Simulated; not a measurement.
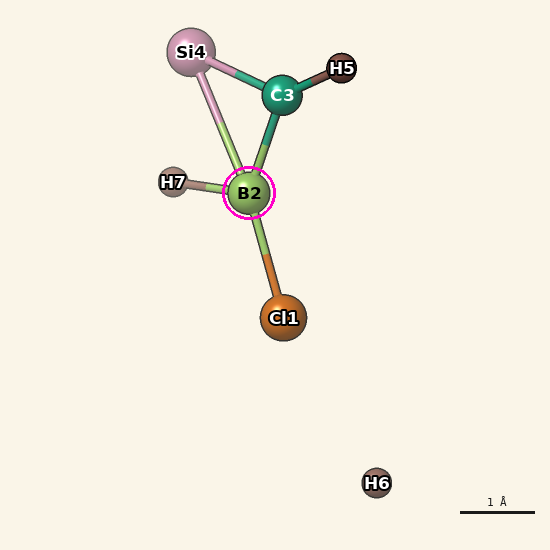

Orthographic view. Depth is shown by fading: the farther an atom, the more it takes the colour of the background. Charge −1, singlet. The computed structure is the end point of a PBE0-D4/def2-TZVPD optimisation. No frequency run is at hand to confirm it as a minimum.

Q: Which atoms are bonded to the circled atom?

A: The circled atom is B2; it is bonded to Cl1, C3, Si4, H7.

Q: Of C3 and Si4, which is nearer the viewer?

A: C3; the bond to Si4 points away from the viewer, so it looks shorter than its 1.75 Å.

Q: Which atom is nearest the viewer?

A: H5, 1.0 Å in front of the mean position.

Q: Which two atoms are farthest apart in space?

A: Si4 and H6, 6.40 Å.

Time and hardware: the PBE0-D4/def2-TZVPD run behind this (7 atoms in its input) took 74 s of wall time on 2 threads of Intel Xeon Platinum 8259CL. The host was shared, so the time is rough. The program was a development build.
